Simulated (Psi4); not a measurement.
Geometry relaxation, with input and output: BeH₂ (part 1 of 3)

- system: BeH₂ (beryllium dihydride)
- method: BLYP/6-31+G*, RKS (Psi4 1.11)

The geometry comes from this level: GFN2-xTB.

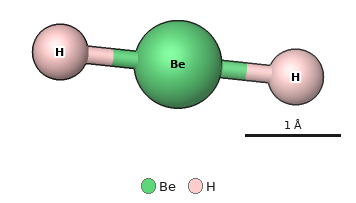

*The starting structure (ball-and-stick view, seen at a tilt). Sticks mark near contacts.*

Bond lengths as drawn: Be–H 1.28 Å.

### Input file (input.in)
```
memory 1.6 GB

molecule {
  0 1
  Be     0.000610    -0.000320     0.000290
  H      0.710620     0.942160     0.493580
  H     -0.711220    -0.941840    -0.493870
  units angstrom
  symmetry c1
}

set {
  basis        6-31+G*
  geom_maxiter 60
}

result, w = opt('blyp', return_wfn=True)
```

Command:
```bash
psi4 -i input.in -o input.out -n 1
```

### What the program printed
```
Psi4 1.11 release

gradient() will perform analytic gradient computation.

   => Loading Basis Set <=

    Name: 6-31+G*
    Role: ORBITAL
    Keyword: BASIS

         ---------------------------------------------------------
                                   SCF
                              RKS Reference
                        1 Threads,   1525 MiB Core
         ---------------------------------------------------------

  ==> Geometry <==

    Molecular point group: c1
    Full point group: Cs

    Geometry (in Angstrom), charge = 0, multiplicity = 1:

       Center              X                  Y                   Z               Mass
    ------------   -----------------  -----------------  -----------------  -----------------
         BE           0.000184134072    -0.000088196287    -0.000000000000     9.012183065000
         H            0.859286250942     0.947361711301     0.000000000000     1.007825032230
         H           -0.860932816480    -0.946573041581    -0.000000000000     1.007825032230

  Running in c1 symmetry.

  Rotational constants: A = 8936081.23502  B =      5.11041  C =      5.11041 [cm^-1]
  Rotational constants: A = 267896975833.33679  B = 153206.28346  C = 153206.19585 [MHz]
  Nuclear repulsion =    3.516067546292431

  Charge       = 0
  Multiplicity = 1
  Electrons    = 6
  Nalpha       = 3
  Nbeta        = 3

  ==> Algorithm <==

  SCF Algorithm Type is DF.
  DIIS enabled.
  MOM disabled.
  Fractional occupation disabled.
  Guess Type is SAD.
  Energy threshold   = 1.00e-08
  Density threshold  = 1.00e-08
  Integral threshold = 1.00e-12

  ==> Primary Basis <==

  Basis Set: 6-31+G*
    Blend: 6-31+G*
    Number of shells: 12
    Number of basis functions: 23
    Number of Cartesian functions: 23
    Spherical Harmonics?: false
    Max angular momentum: 2

  ==> DFT Potential <==

   => LibXC <=

    Version 7.1.2

   => Composite Functional: BLYP <=

    BLYP GGA Exchange-Correlation Functional

    Deriv               =              1
    GGA                 =           TRUE
    Meta                =          FALSE

    Exchange Hybrid     =          FALSE
    MP2 Hybrid          =          FALSE

   => Exchange Functionals <=

    1.0000     XC_GGA_X_B88

   => Correlation Functionals <=

    1.0000     XC_GGA_C_LYP

   => LibXC Density Thresholds  <==

    XC_GGA_C_LYP:  1.00E-14
    XC_GGA_X_B88:  1.00E-15

   => Molecular Quadrature <=

    Radial Scheme          =       TREUTLER
    Pruning Scheme         =           NONE
    Nuclear Scheme         =       TREUTLER

    Blocking Scheme        =         OCTREE
    BS radius alpha        =              1
    Pruning alpha          =              1
    Radial Points          =             75
    Spherical Points       =            302
    Total Points           =          66679
    Total Blocks           =            551
    Max Points             =            249
    Max Functions          =             23
    Weights Tolerance      =       1.00E-15

   => Loading Basis Set <=

    Name: (6-31+G* AUX)
    Role: JKFIT
    Keyword: DF_BASIS_SCF

  ==> Integral Setup <==

  DFHelper Memory: AOs need 0.001 GiB; user supplied 1.073 GiB.
  SCF_SUBTYPE=INCORE selected. In-core MEM_DF algorithm will be used.
  Using in-core AOs.

  ==> MemDFJK: Density-Fitted J/K Matrices <==

    J tasked:                   Yes
    K tasked:                    No
    wK tasked:                   No
    Memory [MiB]:              1098
    Algorithm:                 Core
    Schwarz Cutoff:           1E-12
    Mask sparsity (%):       0.0000
    Fitting Condition:        1E-10

   => Auxiliary Basis Set <=

  Basis Set: (6-31+G* AUX)
    Blend: DEF2-UNIVERSAL-JKFIT + HEAVY-AUG-CC-PVDZ-JKFIT
    Number of shells: 35
    Number of basis functions: 110
    Number of Cartesian functions: 110
    Spherical Harmonics?: false
    Max angular momentum: 3

  Cached 100.0% of DFT collocation blocks in 0.045 [GiB].

  Minimum eigenvalue in the overlap matrix is 1.2923452836E-02.
  Reciprocal condition number of the overlap matrix is 2.5784376585E-03.
    Using symmetric orthogonalization.

  ==> Pre-Iterations <==

  SCF Guess: Superposition of Atomic Densities via on-the-fly atomic UHF (no occupation information).

   -------------------------
    Irrep   Nso     Nmo
   -------------------------
     A         23      23
   -------------------------
    Total      23      23
   -------------------------

  ==> Iterations <==

                           Total Energy        Delta E     RMS |[F,P]|

   @DF-RKS iter SAD:   -15.48764050772442   -1.54876e+01   0.00000e+00
   @DF-RKS iter   1:   -15.84654303292522   -3.58903e-01   8.95380e-03 ADIIS/DIIS
   @DF-RKS iter   2:   -15.88143759524442   -3.48946e-02   4.09798e-03 ADIIS/DIIS
   @DF-RKS iter   3:   -15.89147007168998   -1.00325e-02   1.75889e-04 ADIIS/DIIS
   @DF-RKS iter   4:   -15.89149062798888   -2.05563e-05   2.73797e-06 DIIS
   @DF-RKS iter   5:   -15.89149063136063   -3.37174e-09   3.15050e-07 DIIS
   @DF-RKS iter   6:   -15.89149063141875   -5.81224e-11   3.58416e-08 DIIS
   @DF-RKS iter   7:   -15.89149063141944   -6.91003e-13   6.97542e-09 DIIS
  Energy and wave function converged.

  ==> Post-Iterations <==

   Electrons on quadrature grid:
      Ntotal   =    6.0000002127 ; deviation = 2.127e-07

    Orbital Energies [Eh]
    ---------------------

    Doubly Occupied:

       1A     -3.863409     2A     -0.307673     3A     -0.274157

    Virtual:

       4A     -0.052735     5A     -0.052735     6A      0.007570
       7A      0.019879     8A      0.044513     9A      0.044513
      10A      0.085035    11A      0.232142    12A      0.330516
      13A      0.330516    14A      0.395957    15A      0.396557
      16A      0.716805    17A      0.785220    18A      0.785223
      19A      0.854756    20A      0.854756    21A      1.181052
      22A      1.692116    23A      2.574307

    Final Occupation by Irrep:
              A
    DOCC [     3 ]
    NA   [     3 ]
    NB   [     3 ]

  @DF-RKS Final Energy:   -15.89149063141944

   => Energetics <=

    Nuclear Repulsion Energy =              3.5160675462924313
    One-Electron Energy =                 -27.3319782600640728
    Two-Electron Energy =                  11.5041329439255389
    DFT Exchange-Correlation Energy =      -3.5797128615733347
    Empirical Dispersion Energy =           0.0000000000000000
    VV10 Nonlocal Energy =                  0.0000000000000000
    Total Energy =                        -15.8914906314194386

Computation Completed

Properties will be evaluated at   0.000000,   0.000000,   0.000000 [a0]

Properties computed using the SCF density matrix

 Multipole Moments:

 ------------------------------------------------------------------------------------
     Multipole            Electronic (a.u.)      Nuclear  (a.u.)        Total (a.u.)
 ------------------------------------------------------------------------------------

 L = 1.  Multiply by 2.5417464519 to convert [e a0] to [Debye]
 Dipole X            :          0.0029799           -0.0017197            0.0012602
 Dipole Y            :         -0.0014508            0.0008237           -0.0006271
 Dipole Z            :          0.0000000            0.0000000            0.0000000
 Magnitude           :                                                    0.0014076

 ------------------------------------------------------------------------------------

	total time  =          1 seconds =       0.02 minutes

         ------------------------------------------------------------
                                   SCF GRAD
         ------------------------------------------------------------

  ==> Geometry <==

    Molecular point group: c1
    Full point group: Cs

    Geometry (in Angstrom), charge = 0, multiplicity = 1:

       Center              X                  Y                   Z               Mass
    ------------   -----------------  -----------------  -----------------  -----------------
         BE           0.000184134072    -0.000088196287    -0.000000000000     9.012183065000
         H            0.859286250942     0.947361711301     0.000000000000     1.007825032230
         H           -0.860932816480    -0.946573041581    -0.000000000000     1.007825032230

  Nuclear repulsion =    3.516067546292431

  ==> Basis Set <==

  Basis Set: 6-31+G*
    Blend: 6-31+G*
    Number of shells: 12
    Number of basis functions: 23
    Number of Cartesian functions: 23
    Spherical Harmonics?: false
    Max angular momentum: 2

  ==> DFJKGrad: Density-Fitted SCF Gradients <==

    Gradient:                    1
    J tasked:                  Yes
    K tasked:                   No
    wK tasked:                  No
    Integrals threads:           1
    Memory [MiB]:             1144
    Schwarz Cutoff:          1E-12
    Fitting Condition:       1E-10

   => Auxiliary Basis Set <=

  Basis Set: (6-31+G* AUX)
    Blend: DEF2-UNIVERSAL-JKFIT + HEAVY-AUG-CC-PVDZ-JKFIT
    Number of shells: 35
    Number of basis functions: 110
    Number of Cartesian functions: 110
    Spherical Harmonics?: false
    Max angular momentum: 3

   => Molecular Quadrature <=

    Radial Scheme          =       TREUTLER
    Pruning Scheme         =           NONE
    Nuclear Scheme         =       TREUTLER

    Blocking Scheme        =         OCTREE
    BS radius alpha        =              1
    Pruning alpha          =              1
    Radial Points          =             75
    Spherical Points       =            302
    Total Points           =          66679
    Total Blocks           =            551
    Max Points             =            249
    Max Functions          =             23
    Weights Tolerance      =       1.00E-15

  -Total Gradient:
     Atom            X                  Y                   Z
    ------   -----------------  -----------------  -----------------
       1        0.000193784898     0.000147652060     0.000000000000
       2       -0.012739013518    -0.013992721840    -0.000000000000
       3        0.012545204905     0.013845095642     0.000000000000

	total time  =          0 seconds =       0.00 minutes

    			-----------------------------------------

    			 OPTKING 3.0: for geometry optimizations

    			        with contributions from

    			-----------------------------------------

	                            ===> Fragment 1 <==

	 Z (Atomic Numbers)          Masses                          Geom
	       4.000000             9.012183          0.00034796 -0.00016667 -0.00000000
	       1.000000             1.007825          1.62381568  1.79025418  0.00000000
	       1.000000             1.007825         -1.62692724 -1.78876381 -0.00000000

	 - Coordinate -           - BOHR/RAD -       - ANG/DEG -
	 R(1,2)           =         2.416869           1.278952
	 R(1,3)           =         2.418079           1.279592
	 L(2,1,3)         =         3.139920         179.904140
	 l(2,1,3)         =         3.141593         180.000000

	        --- Internal Coordinate Step in ANG or DEG, aJ/ANG or AJ/DEG ---
	-------------------------------------------------------------------------------
	           Coordinate      Previous         Force          Change          New
	           ----------      --------        ------          ------        ------
	               R(1,2)       1.27895        0.15590        0.04995       1.32890
	               R(1,3)       1.27959        0.15393        0.04940       1.32899
	             L(2,1,3)     179.90414        0.00001        0.03204     179.93618
	             l(2,1,3)     180.00000       -0.00000       -0.00000     180.00000
	-------------------------------------------------------------------------------

	                                 ==> Convergence Check <==

	Measures of convergence in internal coordinates in au.

	Criteria marked as inactive (o), active & met (*), and active & unmet ( ).

	----------------------------------------------------------------------------------------------~
	   Step    Total Energy     Delta E     Max Force     RMS Force      Max Disp      RMS Disp   ~
	----------------------------------------------------------------------------------------------~
	  Convergence Criteria     1.00e-06 *    3.00e-04 *             o    1.20e-03 *             o~
	----------------------------------------------------------------------------------------------~
	     1     -15.89149063   -1.59e+01      1.89e-02      1.33e-02 o    9.44e-02      6.64e-02 o  ~
	----------------------------------------------------------------------------------------------

Next Geometry in Ang
	Fragment 1 (Ang)

	   Be  -0.0001013345  -0.0000753039  -0.0000000000
	    H   0.8928261665   0.9841251224   0.0000000000
	    H  -0.8941872635  -0.9833493451  -0.0000000000

    Structure for next step:
    Molecular point group: c1
    Full point group: Cs

    Geometry (in Angstrom), charge = 0, multiplicity = 1:

    BE           0.000105867836    -0.000084661606    -0.000000000000
    H            0.893033368823     0.984115764686     0.000000000000
    H           -0.893980061245    -0.983358702831    -0.000000000000

gradient() will perform analytic gradient computation.

  ==> Geometry <==

    Molecular point group: c1
    Full point group: Cs

    Geometry (in Angstrom), charge = 0, multiplicity = 1:

       Center              X                  Y                   Z               Mass
    ------------   -----------------  -----------------  -----------------  -----------------
         BE           0.000105867836    -0.000084661606    -0.000000000000     9.012183065000
         H            0.893033368823     0.984115764686     0.000000000000     1.007825032230
         H           -0.893980061245    -0.983358702831    -0.000000000000     1.007825032230

  Running in c1 symmetry.
```

Time and hardware: the Psi4 run behind this (3 atoms in its input) took 5.4 s of wall time on one thread of AMD EPYC 7R43 (Zen 3). The host was shared with other jobs, which can slow a run.
